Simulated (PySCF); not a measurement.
# Run report: CH7NOSi2, NMR shielding calculation

System: CH7NOSi2, SMILES NC(=O)[SiH2][SiH3].
Method: GIAO PBE0/pcSseg-1 NMR shielding, non-relativistic, gas phase (PySCF 2.14.0).

The geometry comes from this level: GFN2-xTB, MD frame at 1000 fs, 300 K. It belongs to a series of runs on one base structure; here: MD frame at 1000 fs, 300 K. Figures and captions count atoms from 1; the log counts them from 0 in places.

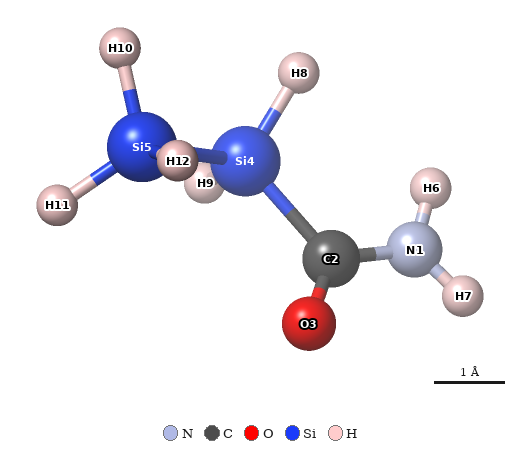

The input geometry (ball-and-stick view, seen at an oblique angle; atoms are numbered from 1 in the order of the input).

## Input
```
{"job": {"kind": "nmr", "xc": "PBE0", "basis": "pcSseg-1", "pop": false}, "charge": 0, "multiplicity": 1}
N     -2.559000    -1.174600     1.154200
C     -1.263800    -1.124400     0.797600
O     -0.713800    -1.920300     0.022400
Si    -0.251100     0.333100     1.464000
Si     1.488700     0.893300     0.142200
H     -2.958600    -0.377500     1.614700
H     -3.147900    -1.879900     0.820600
H     -1.183500     1.495100     1.690600
H      0.120600    -0.108000     2.810000
H      1.613900     2.302200     0.560200
H      2.766000     0.152800     0.351900
H      1.249200     0.838600    -1.260400
```

The first line tells a small driver script what to run in PySCF; the rest is the geometry in Å.

Hardware: 1 CPU thread, shared host.

Command:
```bash
OMP_NUM_THREADS=1 python <driver script> task.json out
```

## Log
```
coarse grid: 10824 points
cycle   1  E = -750.6264523205  dE =  5.044e-01  |g| = 8.029e-01  |ddm| = 3.064e+00
cycle   2  E = -749.9027742116  dE =  7.237e-01  |g| = 1.991e+00  |ddm| = 2.693e+00
cycle   3  E = -750.7537948257  dE = -8.510e-01  |g| = 1.611e-01  |ddm| = 2.241e+00
cycle   4  E = -750.7570292262  dE = -3.234e-03  |g| = 1.100e-01  |ddm| = 1.827e-01
cycle   5  E = -750.7594069154  dE = -2.378e-03  |g| = 1.381e-02  |ddm| = 7.400e-02
cycle   6  E = -750.7594478269  dE = -4.091e-05  |g| = 5.229e-03  |ddm| = 1.639e-02
cycle   7  E = -750.7594542282  dE = -6.401e-06  |g| = 1.426e-03  |ddm| = 6.190e-03
final grid: 94864 points
cycle   8  E = -750.7943790003  dE =  5.584e-06  |g| = 1.308e-02  |ddm| = 1.599e-02
cycle   9  E = -750.7942622508  dE =  1.167e-04  |g| = 2.796e-02  |ddm| = 2.650e-02
cycle  10  E = -750.7944102773  dE = -1.480e-04  |g| = 1.483e-03  |ddm| = 1.969e-02
cycle  11  E = -750.7944107536  dE = -4.764e-07  |g| = 2.055e-04  |ddm| = 1.570e-03
cycle  12  E = -750.7944107624  dE = -8.731e-09  |g| = 6.548e-05  |ddm| = 2.298e-04
cycle  13  E = -750.7944107632  dE = -8.456e-10  |g| = 2.377e-05  |ddm| = 7.088e-05
```

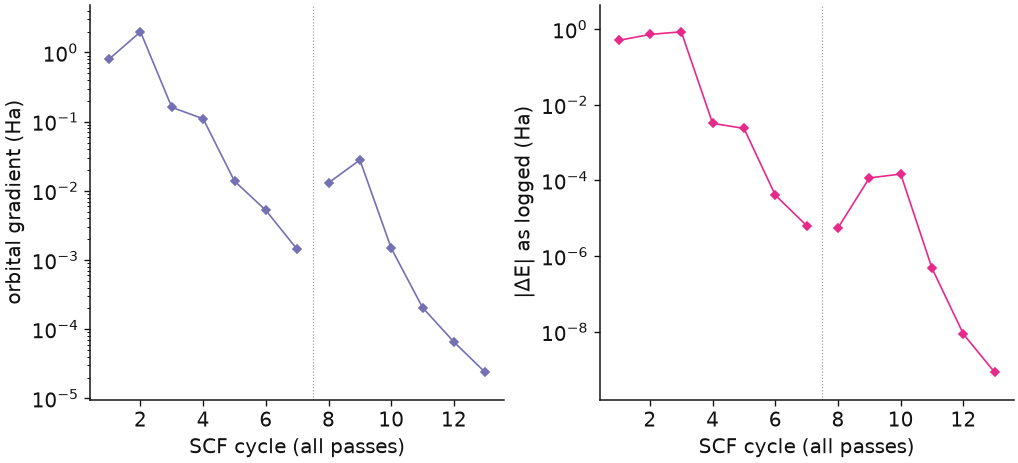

Convergence of the self-consistent field: orbital gradient and size of the energy change against the SCF cycle. The dotted line marks the change from a coarse to the final integration grid. The first 7 cycles use a coarse grid, the final grid takes over at cycle 8, and the field converges after 13 cycles in all.

```
converged SCF energy = -750.7944107632

GIAO shielding tensors (ppm)
atom      isotropic    diamagn.    paramagn.     s11        s22        s33       span
  0 N      135.226     322.759    -187.533     11.243    156.579    237.856    226.613
  1 C       -2.518     254.545    -257.063    -94.137    -14.309    100.892    195.029
  2 O     -198.486     403.408    -601.894   -652.739   -252.038    309.319    962.058
  3 Si     434.582     882.140    -447.558    356.329    458.237    489.180    132.851
  4 Si     470.889     880.404    -409.515    432.882    478.843    500.943     68.061
  5 H       26.310      31.619      -5.309     21.846     26.242     30.842      8.996
  6 H       27.272      31.072      -3.800     21.241     24.546     36.029     14.788
  7 H       27.238      30.387      -3.150     23.074     26.890     31.748      8.674
  8 H       27.354      29.224      -1.870     24.412     26.251     31.400      6.988
  9 H       28.280      28.809      -0.529     24.654     26.377     33.809      9.155
 10 H       27.783      28.399      -0.616     24.719     25.255     33.376      8.657
 11 H       28.693      30.256      -1.563     25.386     26.484     34.208      8.822
```

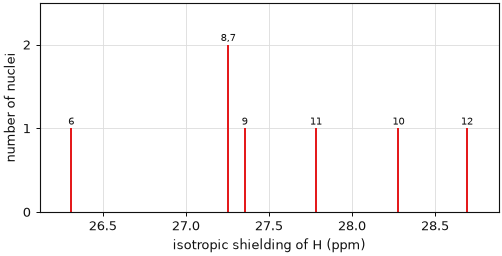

Isotropic shieldings of the hydrogen nuclei in this fixed geometry, labelled by atom number; shielding grows to the right, so chemical shift grows to the left. The least shielded is H6 (26.3 ppm), the most shielded H12 (28.7 ppm).

## Key numbers

```tsv
quantity	value
outcome	converged
total energy	−750.794411 hartree
HOMO	−7.03 eV
LUMO	−0.50 eV
dipole moment	3.25 D
isotropic shielding, N	135.2 ppm
isotropic shielding, C	−2.5 ppm
isotropic shielding, O	−198.5 ppm
isotropic shielding, Si	434.6 to 470.9 ppm
isotropic shielding, H	26.3 to 28.7 ppm
wall time	26 s
peak memory	0.71 GiB
```

Hardware used: one thread of Intel Xeon at 2.5 GHz. The machine was shared with other jobs.
